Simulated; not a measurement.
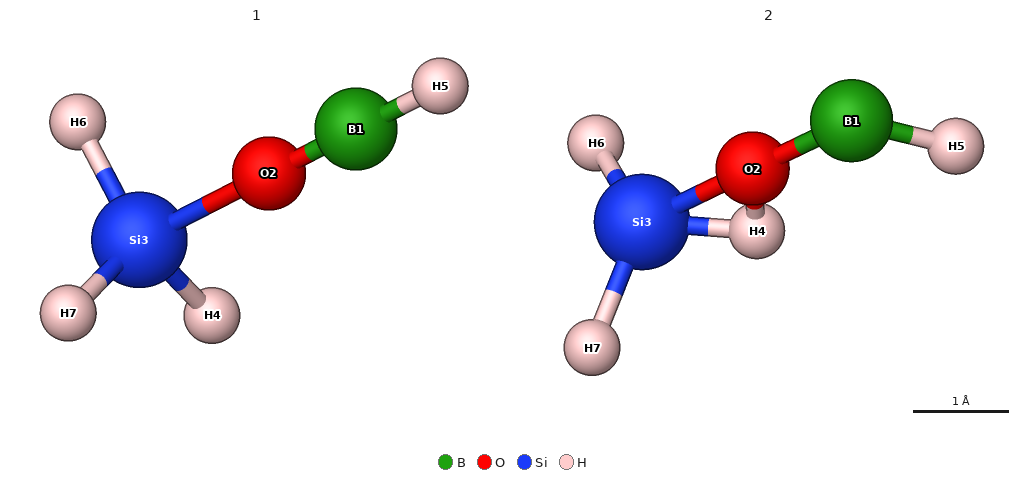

Two geometries of BSiH$_{4}$O (charge +1), drawn at one scale. One is the start of a relaxation, the other its converged end. The picture is a ball-and-stick view, seen from a free direction.

Theory: RKS PBE-D4/def2-SVP. Set-up: force threshold 0.03 eV/Å; at most 250 steps.

Q: Which one is relaxed?

A: Structure 1 is the relaxed one. The largest move after the best rigid fit is that of H4, 1.65 Å. By element the largest moves are H 1.65 Å, O 0.31 Å, Si 0.29 Å, B 0.24 Å. Among the contacts that change: O2–H4 0.970 → 2.574 Å, O2–Si3 1.550 → 1.835 Å, Si3–H4 1.219 → 1.488 Å, B1–O2 1.388 → 1.230 Å. Bonds break, among them: O2–H4 (0.97 → 2.57 Å). Bond angles that change, for instance: O2–B1–H5 116.2° → 180.0°, O2–Si3–H4 38.7° → 101.0°, O2–Si3–H6 117.4° → 101.0°. The energy falls by 840.9 kJ/mol in 12 geometry steps. The largest force component goes from 16 to 0.0016 eV/Å. Cost: 9.5 s on 2 threads of Intel Xeon Platinum 8488C, with other jobs on the host.
